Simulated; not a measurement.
# Geometry relaxation, with input and output: TaN$_{3}$H$_{8}$OF$_{2}$ (part 1 of 2)

System: TaN$_{3}$H$_{8}$OF$_{2}$.
Method: RHF/def2-SVP.

The input holds or restrains some coordinates. It belongs to a series of runs on one base structure; here: pulled along the bonds that form and break, towards end A.

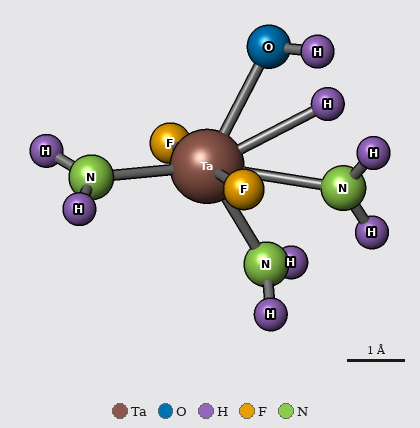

**Figure 1.** The starting structure (ball-and-stick view, seen at a tilt). Sticks mark near contacts. Bond lengths as drawn: F–Ta 1.93 Å, H–N 1.06 Å, H–O 1.01 Å, H–Ta 2.41 Å, N–Ta 2.16 to 2.46 Å and O–Ta 2.37 Å.

Summary

| quantity | value |
| --- | --- |
| outcome | converged under the restraints of the input |
| total energy | −13552.1548 eV |
| mean-field energy | −13552.1548 eV |
| largest force (length of the vector) at the end, held atoms and coordinates included | 1.375 eV/Å |
| hardware | 4 threads of INTEL XEON PLATINUM @ 2.10GHz (Emerald Rapids), 24 GiB of memory available, shared host |
| wall time | 41 s (CPU time 2.5 min) |
| peak memory | 0.47 GiB |

Input file
```yaml
crystal:
  periodic: [false, false, false]
  atoms:
    - { symbol: Ta, position_ang: [0.0, 0.0, 0.0] }
    - { symbol: O, position_ang: [2.37, 0.0, 0.0] }
    - { symbol: H, position_ang: [2.7071, -0.5308, 0.7903] }
    - { symbol: F, position_ang: [0.0, 0.0, 1.93] }
    - { symbol: F, position_ang: [0.0, 0.0, -1.93] }
    - { symbol: "N", position_ang: [-1.08, 1.8706, 0.0] }
    - { symbol: H, position_ang: [-1.6414, 2.1584, 0.8518] }
    - { symbol: H, position_ang: [-1.0486, 2.5007, -0.8518] }
    - { symbol: "N", position_ang: [-1.08, -1.8706, 0.0] }
    - { symbol: H, position_ang: [-1.8056, -2.0636, 0.7482] }
    - { symbol: H, position_ang: [-0.8844, -2.5955, -0.7482] }
    - { symbol: "N", position_ang: [0.7757, -1.9759, 1.2433] }
    - { symbol: H, position_ang: [0.2944, -2.9105, 1.1069] }
    - { symbol: H, position_ang: [1.5912, -1.8927, 1.9153] }
    - { symbol: H, position_ang: [1.9581, -1.1857, 0.7461] }
basis:
  gaussian: { orbitals: def2-SVP }
hamiltonian:
  xc: hf
relax:
  f_tol: 0.15
  max_steps: 25
  restrain:
    - { distance: [0, 11], at: 3.36, k: 30.0 }
    - { distance: [14, 1], at: 2.21, k: 30.0 }
    - { distance: [0, 1], at: 2.02, k: 30.0 }
    - { distance: [14, 11], at: 1.06, k: 30.0 }
```

Run as:
```bash
dft run input.yaml --threads 4 --pin off --max-ram 5120MiB --backend cpu --events-out ev --progress --plain --runs-dir out
```

Output
```
The last accepted step is kept in [file] (removed where the run ends without a failure and the disk answers)
Engine: dft, x86_64-unknown-linux-gnu
Functional definition: HF
  exchange = exact_x
  correlation = 0
1690 factors; integrals over basis functions are off by at most 2.8e-4 eV
mean field evaluation 1: about -13530.2100 eV, gradient 7.6e1 eV
mean field evaluation 2: about -13530.4433 eV, gradient 7.6e1 eV
mean field evaluation 4: about -13542.4420 eV, gradient 7.2e0 eV
mean field evaluation 8: about -13542.6393 eV, gradient 1.0e0 eV
mean field evaluation 16: about -13503.0615 eV, gradient 7.3e1 eV
mean field -13542.64509965 eV, -497.6830278776 hartree, gradient 3.5e-5 eV, S^2 0.000000; 1 other end points of the search recorded, 0 dependent functions left out
the calculation of the forces begins
reference -13542.64509965 eV, -497.6830278776 hartree; 34, 34 occupied and 122, 122 virtual orbitals, 1690 factors
relax step   1: F+E_penalty+E_count = -13542.64509965 eV  Δ(F+E_penalty+E_count) = +0.000e0 eV  max|allowed force component| = 5.947e0 eV/Å  E_restraint = 25.41092439 eV  max|allowed force component, restraints' pulls added| = 2.859e1 eV/Å  Δτ_max = 0.0000 Å  (59 SCF iters, accepted)
  distance Ta 0 - N 11 = 2.4600 Å
  distance H 14 - O 1 = 1.4602 Å
  distance Ta 0 - O 1 = 2.3700 Å
  distance H 14 - N 11 = 1.5066 Å
these checks for a lower state are left out or cut short: starts, cluster_reference, orbital_swaps, neighbouring_geometries, increment
1690 factors; integrals over basis functions are off by at most 3.6e-4 eV
mean field -13544.41247523 eV, -497.7479777322 hartree, gradient 1.7e-5 eV, S^2 0.000000; 0 other end points of the search recorded, 0 dependent functions left out
[... from here on the field's lines of each further geometry are left out, up to the last ...]
relax step   2: F+E_penalty+E_count = -13544.41247523 eV  Δ(F+E_penalty+E_count) = -1.767e0 eV  max|allowed force component| = 5.224e0 eV/Å  E_restraint = 12.21656215 eV  max|allowed force component, restraints' pulls added| = 2.139e1 eV/Å  Δτ_max = 0.1996 Å  (46 SCF iters, accepted)
relax step   3: F+E_penalty+E_count = -13546.16832126 eV  Δ(F+E_penalty+E_count) = -1.756e0 eV  max|allowed force component| = 5.711e0 eV/Å  E_restraint = 5.00402188 eV  max|allowed force component, restraints' pulls added| = 1.118e1 eV/Å  Δτ_max = 0.1948 Å  (46 SCF iters, accepted)
relax step   4: F+E_penalty+E_count = -13548.55461716 eV  Δ(F+E_penalty+E_count) = -2.386e0 eV  max|allowed force component| = 5.300e0 eV/Å  E_restraint = 1.21868900 eV  max|allowed force component, restraints' pulls added| = 5.879e0 eV/Å  Δτ_max = 0.1947 Å  (46 SCF iters, accepted)
relax step   5: F+E_penalty+E_count = -13550.28717576 eV  Δ(F+E_penalty+E_count) = -1.733e0 eV  max|allowed force component| = 3.372e0 eV/Å  E_restraint = 0.22130676 eV  max|allowed force component, restraints' pulls added| = 3.378e0 eV/Å  Δτ_max = 0.1948 Å  (44 SCF iters, accepted)
relax step   6: F+E_penalty+E_count = -13551.37933811 eV  Δ(F+E_penalty+E_count) = -1.092e0 eV  max|allowed force component| = 1.948e0 eV/Å  E_restraint = 0.02485054 eV  max|allowed force component, restraints' pulls added| = 1.948e0 eV/Å  Δτ_max = 0.1948 Å  (44 SCF iters, accepted)
relax step   7: F+E_penalty+E_count = -13551.72477612 eV  Δ(F+E_penalty+E_count) = -3.454e-1 eV  max|allowed force component| = 1.245e0 eV/Å  E_restraint = 0.04785560 eV  max|allowed force component, restraints' pulls added| = 1.035e0 eV/Å  Δτ_max = 0.1999 Å  (39 SCF iters, accepted)
relax step   8: F+E_penalty+E_count = -13551.90713379 eV  Δ(F+E_penalty+E_count) = -1.824e-1 eV  max|allowed force component| = 1.311e0 eV/Å  E_restraint = 0.05572423 eV  max|allowed force component, restraints' pulls added| = 6.051e-1 eV/Å  Δτ_max = 0.2000 Å  (39 SCF iters, accepted)
relax step   9: F+E_penalty+E_count = -13551.99745864 eV  Δ(F+E_penalty+E_count) = -9.032e-2 eV  max|allowed force component| = 1.304e0 eV/Å  E_restraint = 0.05563457 eV  max|allowed force component, restraints' pulls added| = 5.188e-1 eV/Å  Δτ_max = 0.2000 Å  (38 SCF iters, accepted)
relax step  10: F+E_penalty+E_count = -13552.05200746 eV  Δ(F+E_penalty+E_count) = -5.455e-2 eV  max|allowed force component| = 1.240e0 eV/Å  E_restraint = 0.05371760 eV  max|allowed force component, restraints' pulls added| = 8.452e-1 eV/Å  Δτ_max = 0.1909 Å  (38 SCF iters, accepted)
relax step  11: F+E_penalty+E_count = -13552.11520751 eV  Δ(F+E_penalty+E_count) = -6.320e-2 eV  max|allowed force component| = 1.591e0 eV/Å  E_restraint = 0.05684195 eV  max|allowed force component, restraints' pulls added| = 1.377e-1 eV/Å  Δτ_max = 0.2000 Å  (38 SCF iters, accepted)
relax step  12: F+E_penalty+E_count = -13552.09784758 eV  Δ(F+E_penalty+E_count) = +1.736e-2 eV  max|allowed force component| = 1.253e0 eV/Å  E_restraint = 0.05174101 eV  max|allowed force component, restraints' pulls added| = 7.760e-1 eV/Å  Δτ_max = 0.1950 Å  (38 SCF iters, rejected (line search))
relax step  13: F+E_penalty+E_count = -13552.12574958 eV  Δ(F+E_penalty+E_count) = -1.054e-2 eV  max|allowed force component| = 1.418e0 eV/Å  E_restraint = 0.05701559 eV  max|allowed force component, restraints' pulls added| = 2.100e-1 eV/Å  Δτ_max = 0.0957 Å  (38 SCF iters, accepted)
relax step  14: F+E_penalty+E_count = -13552.12494031 eV  Δ(F+E_penalty+E_count) = +8.093e-4 eV  max|allowed force component| = 1.272e0 eV/Å  E_restraint = 0.05228271 eV  max|allowed force component, restraints' pulls added| = 3.261e-1 eV/Å  Δτ_max = 0.0972 Å  (38 SCF iters, accepted)
relax step  15: F+E_penalty+E_count = -13552.13706346 eV  Δ(F+E_penalty+E_count) = -1.212e-2 eV  max|allowed force component| = 1.501e0 eV/Å  E_restraint = 0.05440477 eV  max|allowed force component, restraints' pulls added| = 7.688e-2 eV/Å  Δτ_max = 0.1078 Å  (38 SCF iters, accepted)
relax step  16: F+E_penalty+E_count = -13552.12852011 eV  Δ(F+E_penalty+E_count) = +8.543e-3 eV  max|allowed force component| = 1.247e0 eV/Å  E_restraint = 0.05160220 eV  max|allowed force component, restraints' pulls added| = 7.700e-1 eV/Å  Δτ_max = 0.1621 Å  (38 SCF iters, rejected (line search))
relax step  17: F+E_penalty+E_count = -13552.14132599 eV  Δ(F+E_penalty+E_count) = -4.263e-3 eV  max|allowed force component| = 1.263e0 eV/Å  E_restraint = 0.05464436 eV  max|allowed force component, restraints' pulls added| = 1.654e-1 eV/Å  Δτ_max = 0.0797 Å  (38 SCF iters, accepted)
relax step  18: F+E_penalty+E_count = -13552.14118742 eV  Δ(F+E_penalty+E_count) = +1.386e-4 eV  max|allowed force component| = 1.225e0 eV/Å  E_restraint = 0.05323019 eV  max|allowed force component, restraints' pulls added| = 4.001e-1 eV/Å  Δτ_max = 0.0971 Å  (38 SCF iters, accepted)
the calculation of the forces begins
reference -13552.15480909 eV, -498.0325032537 hartree; 34, 34 occupied and 122, 122 virtual orbitals, 1690 factors
relax step  19: F+E_penalty+E_count = -13552.15480909 eV  Δ(F+E_penalty+E_count) = -1.362e-2 eV  max|allowed force component| = 1.373e0 eV/Å  E_restraint = 0.05515822 eV  max|allowed force component, restraints' pulls added| = 1.012e-1 eV/Å  Δτ_max = 0.1500 Å  (38 SCF iters, accepted)
  distance Ta 0 - N 11 = 3.3725 Å
  distance H 14 - O 1 = 2.2117 Å
  distance Ta 0 - O 1 = 1.9724 Å
  distance H 14 - N 11 = 1.0247 Å
1690 factors; integrals over basis functions are off by at most 5.1e-4 eV
mean field evaluation 192: about -13552.1548 eV, gradient 1.8e-2 eV
```

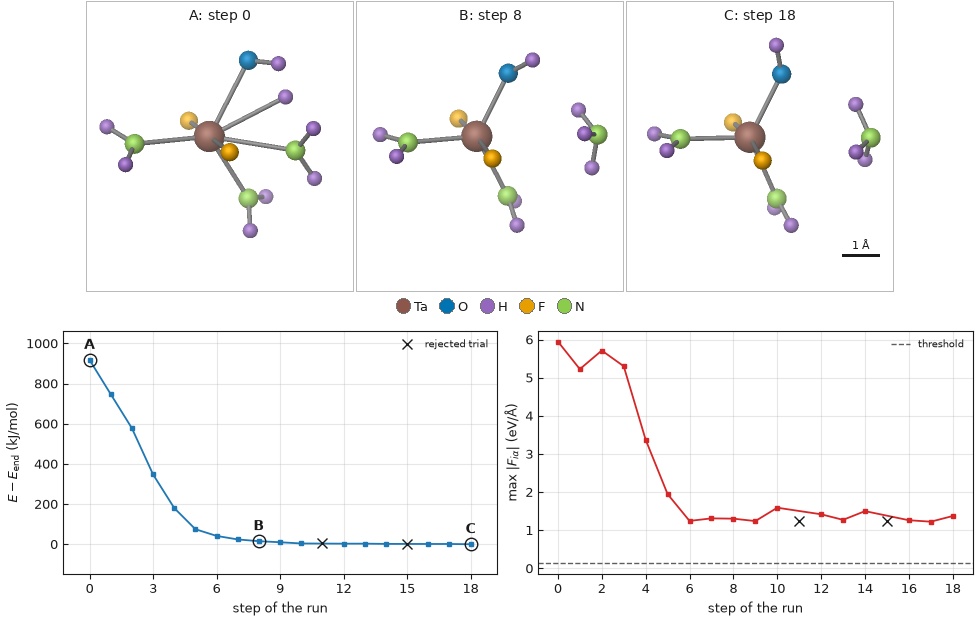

**Figure 2.** Frames of the restrained relaxation (ball-and-stick view, seen at a tilt) above the curves, on which the letters mark them (the first geometry is step 0 here and step 1 in the log).

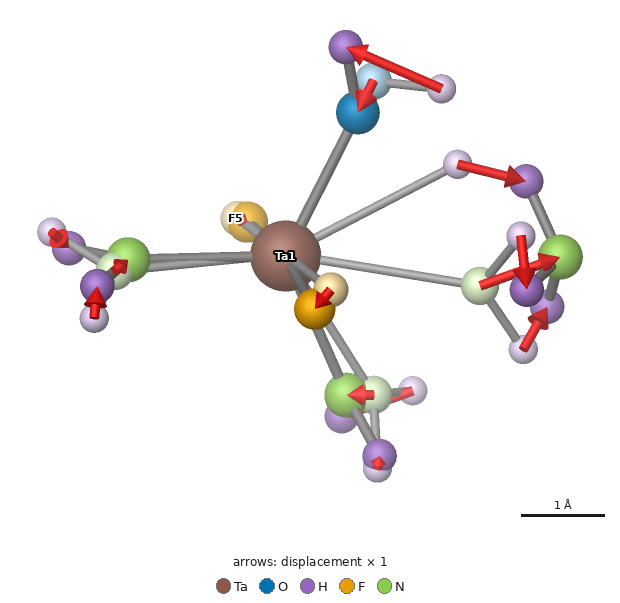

**Figure 3.** Start (faint) and end (solid) with the displacements as red arrows, at true length (ball-and-stick view, seen at a tilt). The two geometries are laid on each other by the best rigid fit. H3 moves most after the best rigid fit: 1.27 Å. Largest moves by element: H 1.27 Å, N 1.04 Å, O 0.45 Å, F 0.31 Å, Ta 0.07 Å. Among the contacts that change: Ta1–N12 2.460 → 3.373 Å, Ta1–H15 2.408 → 3.077 Å, N12–H15 1.507 → 1.025 Å, Ta1–O2 2.370 → 1.972 Å. New bonds form: N12–H15 (1.51 → 1.02 Å). Bonds break: Ta1–N12 (2.46 → 3.37 Å). Among the angles that change: Ta1–O2–H3 109.5° → 138.2°, H13–N12–H14 120.0° → 109.8°, O2–Ta1–N9 120.0° → 129.5°. After 18 geometry steps the energy has fallen by 917.5 kJ/mol. Largest force component: 5.9 eV/Å at the start, 1.4 eV/Å at the end. The line search rejected the trial steps at points 11, 15 (counted from 0) and went back. (Atoms are counted from 1 in the order of the input.)

```
mean field -13552.15480909 eV, -498.0325032537 hartree, gradient 1.3e-5 eV, S^2 0.000000; 1 other end points of the search recorded, 0 dependent functions left out
the calculation of the forces begins
reference -13552.15480909 eV, -498.0325032537 hartree; 34, 34 occupied and 122, 122 virtual orbitals, 1690 factors
Total energy: -13552.15480909 eV, -498.0325032537 hartree
Atom 0 at    -0.004444     0.003150     0.067542 Å, force     1.311733     0.327327    -0.097939 eV/Å
Atom 1 at     1.964091     0.047187     0.182336 Å, force    -1.373065     0.067792    -0.000864 eV/Å
Atom 2 at     2.642743     0.662346     0.417143 Å, force    -0.094133    -0.057225    -0.076714 eV/Å
Atom 3 at    -0.290765     0.078298     1.946346 Å, force     0.008217    -0.011647    -0.003396 eV/Å
Atom 4 at     0.022142    -0.083868    -1.826758 Å, force    -0.016576     0.011663    -0.014793 eV/Å
Atom 5 at    -0.874138     1.756135    -0.085071 Å, force     0.009770    -0.007488     0.001393 eV/Å
Atom 6 at    -1.263061     2.260221     0.691160 Å, force    -0.005009     0.003177     0.004179 eV/Å
Atom 7 at    -1.121256     2.172328    -0.964880 Å, force    -0.000908     0.005894     0.006393 eV/Å
Atom 8 at    -1.232798    -1.558587    -0.018849 Å, force    -0.005825    -0.007990     0.006899 eV/Å
Atom 9 at    -1.671735    -1.990964     0.773705 Å, force     0.001563     0.007105    -0.005192 eV/Å
Atom 10 at    -1.559605    -1.955809    -0.880898 Å, force     0.003799    -0.006459    -0.001172 eV/Å
Atom 11 at     1.517021    -2.658664     1.472431 Å, force     0.798924     0.380888    -0.353426 eV/Å
Atom 12 at     0.848756    -3.044339     0.833552 Å, force     0.007558     0.000006    -0.004389 eV/Å
Atom 13 at     1.041543    -2.175541     2.211891 Å, force     0.003423     0.009763     0.004978 eV/Å
Atom 14 at     2.138006    -2.007493     0.982251 Å, force    -0.649471    -0.722807     0.534043 eV/Å
Dipole moment:    -0.387898     0.493854    -0.056933 e Å
```

Trajectory as extended XYZ (Å, eV, eV/Å), 19 frames, from step=1 to step=19
```
15
Properties=species:S:1:pos:R:3:forces:R:3 step=1 energy=-13542.64510
Ta    0.0000    0.0000    0.0000   -0.6720  -3.6045   1.6968
O     2.3700    0.0000    0.0000   -2.6343  -1.9797   2.3460
H     2.7071   -0.5308    0.7903    1.9780   3.2831  -1.2729
F     0.0000    0.0000    1.9300   -1.1993   3.3745  -0.5982
F     0.0000    0.0000   -1.9300    0.5605   0.1304   1.4911
N    -1.0800    1.8706    0.0000    1.2082  -2.1219   0.2276
H    -1.6414    2.1584    0.8518    1.3062  -0.0936  -2.1980
H    -1.0486    2.5007   -0.8518   -0.5808  -1.2073   2.1542
N    -1.0800   -1.8706    0.0000   -2.6336   2.2959  -2.1090
H    -1.8056   -2.0636    0.7482    1.6920   0.0454  -1.9764
H    -0.8844   -2.5955   -0.7482   -1.0402   1.6623   1.7038
N     0.7757   -1.9759    1.2433    5.9468   1.0707  -0.2139
H     0.2944   -2.9105    1.1069    2.6117   1.8058  -0.0251
H     1.5912   -1.8927    1.9153   -2.1107  -1.3632   0.6252
H     1.9581   -1.1857    0.7461   -4.4326  -3.2980  -1.8512
15
Properties=species:S:1:pos:R:3:forces:R:3 step=2 energy=-13544.41247
Ta    0.0124    0.1028   -0.0558    0.2910  -4.1700   3.6895
O     2.3034    0.0723   -0.0246   -2.0133  -1.7887   2.8719
H     2.7084   -0.4955    0.7596   -0.3715   3.6672  -3.1684
F    -0.0103    0.0337    1.9119   -0.8818   2.2964  -1.7154
F     0.0061    0.0036   -1.9301    0.3884   0.3105   0.2197
N    -1.0707    1.8561    0.0007    0.9704  -1.1989  -0.2718
H    -1.6302    2.1569    0.8348    1.1099  -0.2039  -1.7144
H    -1.0536    2.4903   -0.8346   -0.5067  -0.9315   1.7395
N    -1.0973   -1.8383   -0.0206   -1.1114   2.5728  -1.5321
H    -1.7917   -2.0622    0.7327    1.4435   0.2011  -1.6090
H    -0.8932   -2.5804   -0.7351   -0.8842   1.5168   1.3342
N     0.8986   -2.0691    1.2902    4.7725   3.6193  -1.8621
H     0.3217   -2.9115    1.1106    2.4962   1.0249  -0.1678
H     1.6040   -1.9137    1.9529   -0.4790  -2.0707   3.5753
H     1.8491   -1.3406    0.8091   -5.2239  -4.8453  -1.3891
15
Properties=species:S:1:pos:R:3:forces:R:3 step=3 energy=-13546.16832
Ta    0.0321    0.1834   -0.0871    0.8835  -5.0810   4.3523
O     2.2425    0.1474   -0.0410   -1.8431  -1.9828   2.9086
H     2.6910   -0.4501    0.7130   -1.4877   3.6306  -3.5121
F    -0.0178    0.0509    1.8888   -0.6450   1.7749  -2.0515
F     0.0090    0.0084   -1.9333    0.2896   0.3719  -0.5089
N    -1.0618    1.8491   -0.0046    0.5396  -0.2861  -0.2046
H    -1.6194    2.1539    0.8191    0.9430  -0.2179  -1.3802
H    -1.0587    2.4836   -0.8205   -0.4669  -0.5337   1.1819
N    -1.0990   -1.8089   -0.0328   -0.2901   2.5798  -1.1355
H    -1.7772   -2.0578    0.7179    1.2908   0.3498  -1.3103
H    -0.9012   -2.5642   -0.7236   -0.7141   1.4106   1.0039
N     1.0010   -2.1380    1.3297    2.4142   2.2746  -3.1088
H     0.3476   -2.9047    1.1081    2.2219   1.2148   0.1560
H     1.6107   -1.9414    2.0168    0.6817  -1.8039   5.7114
H     1.7576   -1.5073    0.8513   -3.8175  -3.7013  -2.1024
15
Properties=species:S:1:pos:R:3:forces:R:3 step=4 energy=-13548.55462
Ta    0.0440    0.2262   -0.1017    0.6474  -5.2999   3.3926
O     2.1315    0.2153   -0.0331   -1.4352  -1.5640   1.9209
H     2.6424   -0.3672    0.6362   -1.6319   2.6948  -2.4594
F    -0.0315    0.0868    1.8431   -0.3697   0.9997  -1.4822
F     0.0155    0.0208   -1.9463    0.2403   0.3953  -0.6597
N    -1.0477    1.8496   -0.0109    0.3660   0.0582  -0.2224
H    -1.5991    2.1499    0.7925    0.4850  -0.0384  -0.6171
H    -1.0705    2.4794   -0.8042   -0.3899  -0.0259   0.4082
N    -1.0957   -1.7450   -0.0560    0.2874   2.3973  -0.6307
H    -1.7433   -2.0372    0.6909    0.9970   0.5384  -0.7948
H    -0.9142   -2.5221   -0.7072   -0.3701   1.1872   0.4540
N     1.1192   -2.2876    1.3691    4.2051   2.0189   0.6085
H     0.3812   -2.8964    1.1247    0.1739   0.2012   0.2850
H     1.6255   -1.9949    2.1770   -1.6274  -1.8694   1.9510
H     1.6992   -1.6730    0.8279   -1.5781  -1.6934  -2.1539
```
